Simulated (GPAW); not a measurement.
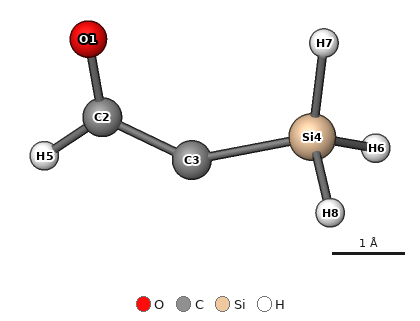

Figure 1. The input geometry (ball-and-stick view, seen at a tilt; atoms are numbered from 1 in the order of the input). Bond lengths as drawn: C–C 1.39 Å, C–H 1.10 Å, C–O 1.23 Å, C–Si 1.84 Å and H–Si 1.46 to 1.47 Å.

# Run report: C$_{2}$H$_{4}$OSi, property calculation

C$_{2}$H$_{4}$OSi, multiplicity 3, computed with LDA (PW92)/plane waves, UKS, scalar-relativistic datasets (GPAW 26.7.0).

The geometry comes from this level: GFN2-xTB.

## The input (run.py)
```python
import numpy as np
from ase import Atoms
from ase.units import Bohr, Debye
from gpaw import GPAW, PW

positions_bohr = np.array(
              [[  3.680374,  -1.085742,   1.777930],
               [  3.168050,   0.649064,   0.314167],
               [  0.720420,   1.000062,  -0.595339],
               [ -2.434931,  -0.424659,  -0.306362],
               [  4.637256,   1.982266,  -0.331004],
               [ -3.268754,  -0.904895,  -2.904169],
               [ -2.487371,  -2.751233,   1.189129],
               [ -4.015044,   1.535138,   0.855649]])
system = Atoms('OCCSiHHHH', positions=positions_bohr * Bohr)
system.center(vacuum=4.5)
system.set_initial_magnetic_moments([0.5, 0.5, 0.5, 0.5, 0.0, 0.0, 0.0, 0.0])

calc = GPAW(mode={'name': 'pw', 'ecut': 450},
            occupations={'name': 'fermi-dirac', 'width': 0.02, 'fixmagmom': True},
            symmetry='off',
            maxiter=100,
            xc='LDA',
            txt='-')
system.calc = calc

energy = system.get_potential_energy()
print(f'Energy = {energy:.5f} eV')
forces = system.get_forces()
print('Forces (eV/Ang)')
for symbol, f in zip(system.symbols, forces):
    print(f'{symbol:2} {f[0]:9.4f} {f[1]:9.4f} {f[2]:9.4f}')
dipole = system.get_dipole_moment() / Debye
print(f'Dipole = {np.linalg.norm(dipole):.3f} D')
```

Launched with:
```bash
python3 run.py
```

## The program's output
```
__  _  _
 | _ |_)|_||  |
 |__||  | ||/\| - 26.7.0

units:  Angstrom and eV
cores:  1
OpenMP: False

Versions:
  Python: 3.12.14
  ASE:    3.29.0
  Numpy:  2.5.5
  Scipy:  1.18.1
  Libxc:  7.0.0

        _gpaw.cpython-312-aarch64-linux-gnu.so

Input parameters:
  mode=PW(ecut=450),
  maxiter=100,
  occupations=Occupations(name='fermi-dirac', width=0.02, fixmagmom=True),
  symmetry=Symmetry(point_group=False, time_reversal=False),
  xc=XC(name='LDA')

Diagonalizing LCAO Hamiltonian
Converting LCAO to pw mode
        .--------------------------------.
       /|                                |
      / |                                |
     /  |                                |
    /   |                                |
   /    |                                |
  /     |                                |
 *      |                                |
 |      |                                |
 |      |       H        O               |
 |      |        Hi   C  C H             |
 |      |                                |
 |      |       H                        |
 |      |                                |
 |      .--------------------------------.
 |     /                                /
 |    /                                /
 |   /                                /
 |  /                                /
 | /                                /
 |/                                /
 *--------------------------------*

Atoms  # Å, Bohr magnetons
|   | symbol |        x |        y |        z |    initial magnetic moments |
|---|--------|----------|----------|----------|-----------------------------|
| 0 |      O | 8.572240 | 5.381340 | 6.977660 | ( 0.0000,  0.0000,  0.5000) |
| 1 |      C | 8.301130 | 6.299360 | 6.203070 | ( 0.0000,  0.0000,  0.5000) |
| 2 |      C | 7.005900 | 6.485100 | 5.721780 | ( 0.0000,  0.0000,  0.5000) |
| 3 |     Si | 5.336160 | 5.731170 | 5.874700 | ( 0.0000,  0.0000,  0.5000) |
| 4 |      H | 9.078600 | 7.004860 | 5.861660 | ( 0.0000,  0.0000,  0.0000) |
| 5 |      H | 4.894920 | 5.477040 | 4.500000 | ( 0.0000,  0.0000,  0.0000) |
| 6 |      H | 5.308410 | 4.500000 | 6.666080 | ( 0.0000,  0.0000,  0.0000) |
| 7 |      H | 4.500000 | 6.768250 | 6.489610 | ( 0.0000,  0.0000,  0.0000) |

Unit cell  # Å
| periodic |         x |         y |         z |   lengths |    angles |
|----------|-----------|-----------|-----------|-----------|-----------|
|       no | 13.578600 |  0.000000 |  0.000000 | 13.578600 | 90.000000 |
|       no |  0.000000 | 11.504860 |  0.000000 | 11.504860 | 90.000000 |
|       no |  0.000000 |  0.000000 | 11.477660 | 11.477660 | 90.000000 |

Number of symmetries: 1
Symmetry operations  # r_c * U_cc + t_c -> r_c
|   | kind |            matrix            |
|---|------|------------------------------|
| 0 |  E   |  1, 0, 0,  0, 1, 0,  0, 0, 1 |

BZ-sampling:
  Number of BZ points: 1
  Number of IBZ points: 1

  Monkhorst-Pack size: [1, 1, 1]
  Monkhorst-Pack shift: [0, 0, 0]

K-points  # in reciprocal-cell coordinates
|   |                                coordinates |     weight |
|---|--------------------------------------------|------------|
| 0 | (  0.00000000,   0.00000000,   0.00000000) | 1.00000000 |

Plane wave coefficients: 19412
Cutoff: 450.00000000000006 eV

Spin-components: 2 (collinear spins)
Bands:           19
Projectors:      32
Spin-degeneracy: 1
Datatype:        float64

  Storage: CPU
  Wave functions: 11_802_496 bytes (11_802_496 per core)
  Projectors: 10_870_720 bytes (10_870_720 per core)

Parallelization:
  kpt:    1
  domain: 1
  band:   1

Density:
  Valence electrons: 22.0
  Components: 2
  Grid points: [70 60 60]
  Charge: 0.0  # |e|

Potential:
  Grid points: [70 60 60]

species:
  O:
    name:    Oxygen
    Z:       8.0
    valence: 6
    core:    2
    charge:  0.0  # [|e|]
    file:    O.LDA.gz
    compensation charges:
      type: gauss
      rc: 0.21  # [Å]
      lmax: 2
    cutoffs:
      filter: 1.17  # [Å]
      core: 0.83  # [Å]
    projectors
    | kind |    occ | energy [eV] | rcut [Å] |
    |------|--------|-------------|----------|
    |   2s |  2.000 |     -23.752 |    0.688 |
    |   2p |  4.000 |      -9.195 |    0.598 |
    |    s |        |       3.459 |    0.688 |
    |    p |        |      18.016 |    0.598 |
    |    d |        |       0.000 |    0.619 |

    Using partial waves for O as LCAO basis

  C:
    name:    Carbon
    Z:       6.0
    valence: 4
    core:    2
    charge:  0.0  # [|e|]
    file:    C.LDA.gz
    compensation charges:
      type: gauss
      rc: 0.20  # [Å]
      lmax: 2
    cutoffs:
      filter: 1.14  # [Å]
      core: 1.14  # [Å]
    projectors
    | kind |    occ | energy [eV] | rcut [Å] |
    |------|--------|-------------|----------|
    |   2s |  2.000 |     -13.639 |    0.635 |
    |   2p |  2.000 |      -5.414 |    0.635 |
    |    s |        |      13.573 |    0.635 |
    |    p |        |      21.797 |    0.635 |
    |    d |        |       0.000 |    0.635 |

    Using partial waves for C as LCAO basis

  Si:
    name:    Silicon
    Z:       14.0
    valence: 4
    core:    10
    charge:  0.0  # [|e|]
    file:    Si.LDA.gz
    compensation charges:
      type: gauss
      rc: 0.33  # [Å]
      lmax: 2
    cutoffs:
      filter: 1.86  # [Å]
      core: 2.06  # [Å]
    projectors
    | kind |    occ | energy [eV] | rcut [Å] |
    |------|--------|-------------|----------|
    |   3s |  2.000 |     -10.878 |    1.058 |
    |   3p |  2.000 |      -4.162 |    1.058 |
    |    s |        |      16.334 |    1.058 |
    |    p |        |      23.049 |    1.058 |
    |    d |        |       0.000 |    1.058 |

    Using partial waves for Si as LCAO basis

  H:
    name:    Hydrogen
    Z:       1.0
    valence: 1
    core:    0
    charge:  0.0  # [|e|]
    file:    H.LDA.gz
    compensation charges:
      type: gauss
      rc: 0.15  # [Å]
      lmax: 2
    cutoffs:
      filter: 0.85  # [Å]
      core: 0.53  # [Å]
    projectors
    | kind |    occ | energy [eV] | rcut [Å] |
    |------|--------|-------------|----------|
    |   1s |  1.000 |      -6.353 |    0.476 |
    |    s |        |      20.858 |    0.476 |
    |    p |        |       0.000 |    0.476 |

    Using partial waves for H as LCAO basis

Reference energy: -11972.742160  # eV

eigensolver:
  PPCG
  Converge bands: occupied
  niter=2

density mixing:
  MSR1-Mixer
  Pratt-step length: 0.05
  Maximum mixing coefficient: 0.75
  Old densities: 10
  SVD Regularization: 0.005
  Good broyden scale: 1.0
  Trust region scale: 1.0
  Backstep threshold: 4.0
  History deletion threshold: 6.0
  Fourier metric: weight=20.0, sigma=0.015

occupation numbers:
  Fixed magnetic moment: 2.000
  Fermi-Dirac:
    width: 0.0200  # eV

poisson solver:
  ecut: 3600.0000000000005  # eV

xc functional:
  name: None

Initialization done in: 1.638 s

convergence criteria:
- Maximum [total energy] change in last 3 cyles: 0.0005 eV / valence electron
- Maximum integral of absolute [dens]ity change: 0.0001 electrons / valence electron
- Maximum integral of absolute [eigenst]ate change: 4e-08 eV^2 / valence electron
maximum number of iterations: 100

SCF iterations
|iter     |     time |      energy | eigst |  dens |  magmom |
|---------|----------|-------------|-------|-------|---------|
|iter:   1| 00:00:03 |  -43.660739 | +0.49 |       |  +1.9937|
|iter:   2| 00:00:05 |  -43.302997 | -1.36 | -0.53 |  +1.9940|
|iter:   3| 00:00:07 |  -41.754708 | -0.89 | -0.56 |  +1.9983|
|iter:   4| 00:00:10 |  -41.729564 | -0.91 | -1.01 |  +1.9991|
|iter:   5| 00:00:12 |  -41.248270 | -1.36 | -1.02 |  +1.9993|
|iter:   6| 00:00:14 |  -41.232439 | -2.60 | -1.43 |  +1.9996|
|iter:   7| 00:00:16 |  -41.240043 | -3.11 | -1.70 |  +2.0000|
|iter:   8| 00:00:19 |  -41.240584c| -4.19 | -2.25 |  +2.0000|
|iter:   9| 00:00:21 |  -41.240798c| -4.82 | -2.62 |  +2.0000|
|iter:  10| 00:00:23 |  -41.240812c| -5.87 | -3.20 |  +2.0000|
|iter:  11| 00:00:26 |  -41.240813c| -6.56 | -3.59 |  +2.0000|
|iter:  12| 00:00:28 |  -41.240813c| -7.47c| -4.04c|  +2.0000|

Converged in 12 steps
SCF loop duration: 26.710 s (2.226 s/step)
Energy contributions relative to reference atoms: (reference = -11972.742160)

Energy contributions:
  Kinetic:          45.259121
  Coulomb:         -45.795800
  Zero:             -0.045704
  External:          0.000000
  Xc:              -40.658431
  Entropy:          -0.000000
  Spinorbit:         0.000000
  ----------------------------
  Free energy:     -41.240813
  Extrapolated:    -41.240813

dipole moment: (-0.276926, 0.201624, -0.227280)  # |e|*Ang

Total magnetic moment: (0.000000, 0.000000, 2.000000)

Local magnetic moments
|        x |        y |         z |
|----------|----------|-----------|
| 0.000000 | 0.000000 |  0.243027 |  # O    0
| 0.000000 | 0.000000 | -0.008169 |  # C    1
| 0.000000 | 0.000000 |  0.485292 |  # C    2
| 0.000000 | 0.000000 |  0.018146 |  # Si   3
| 0.000000 | 0.000000 | -0.000201 |  # H    4
| 0.000000 | 0.000000 |  0.011297 |  # H    5
| 0.000000 | 0.000000 |  0.017234 |  # H    6
| 0.000000 | 0.000000 |  0.012467 |  # H    7

Fermi levels: -4.876, -5.563
Eigenvalues  # (at kpt = [0.000, 0.000, 0.000])
| band index |      eig [eV] | occ [0-1] |      eig [eV] | occ [0-1] |
|------------|---------------|-----------|---------------|-----------|
|          0 |       -26.456 |     1.000 |       -25.993 |     1.000 |
|        ... |               |           |               |           |
|          3 |       -12.842 |     1.000 |       -12.625 |     1.000 |
|          4 |       -11.318 |     1.000 |       -10.836 |     1.000 |
|          5 |       -10.566 |     1.000 |        -9.932 |     1.000 |
|          6 |       -10.295 |     1.000 |        -9.667 |     1.000 |
|          7 |        -8.915 |     1.000 |        -8.719 |     1.000 |
|          8 |        -8.777 |     1.000 |        -8.578 |     1.000 |
|          9 |        -6.694 |     1.000 |        -6.102 |     1.000 |
|         10 |        -6.392 |     1.000 |        -5.016 |     0.000 |
|         11 |        -5.963 |     1.000 |        -4.254 |     0.000 |
|         12 |        -1.468 |     0.000 |        -0.953 |     0.000 |
|         13 |        -0.531 |     0.000 |        -0.448 |     0.000 |
|         14 |        -0.310 |     0.000 |        -0.195 |     0.000 |
|         15 |         0.278 |     0.000 |         0.385 |     0.000 |
|         16 |         0.328 |     0.000 |         0.427 |     0.000 |
|         17 |         0.379 |     0.000 |         0.518 |     0.000 |
|         18 |         0.764 |     0.000 |         0.822 |     0.000 |

Gap: 0.762 eV
Transition (v -> c):
  (s=1, k=0, n=10, [0.00, 0.00, 0.00]) -> (s=1, k=0, n=11, [0.00, 0.00, 0.00])
No difference between direct/indirect transitions
vacuum-level: 0.301  # V
Energy = -41.24081 eV

Forces  # eV/Ang
|        x |        y |        z |
|----------|----------|----------|
| -0.15697 | -0.50002 |  0.35983 |  # O    0
|  0.27374 |  0.57807 | -0.39242 |  # C    1
| -0.59601 | -0.49124 |  0.21625 |  # C    2
|  0.64811 |  0.48557 | -0.18903 |  # Si   3
|  0.40399 |  0.21271 | -0.05056 |  # H    4
| -0.25893 | -0.12019 | -0.48450 |  # H    5
|  0.03833 | -0.49103 |  0.32831 |  # H    6
| -0.39038 |  0.32520 |  0.21338 |  # H    7

Force computation time: 0.915  # s
Forces (eV/Ang)
O    -0.1570   -0.5000    0.3598
C     0.2737    0.5781   -0.3924
C    -0.5960   -0.4912    0.2163
Si    0.6481    0.4856   -0.1890
H     0.4040    0.2127   -0.0506
H    -0.2589   -0.1202   -0.4845
H     0.0383   -0.4910    0.3283
H    -0.3904    0.3252    0.2134
Dipole = 1.975 D
```

## Results in brief

- outcome: converged
- energy relative to the program's reference atoms: −41.2408 eV
- largest force: 0.832 eV/Å
- dipole moment: 1.97 D
- hardware: 1 thread of Arm Neoverse V1, 24 GiB of memory available, shared host
- wall time: 30 s
- peak memory: 0.74 GiB
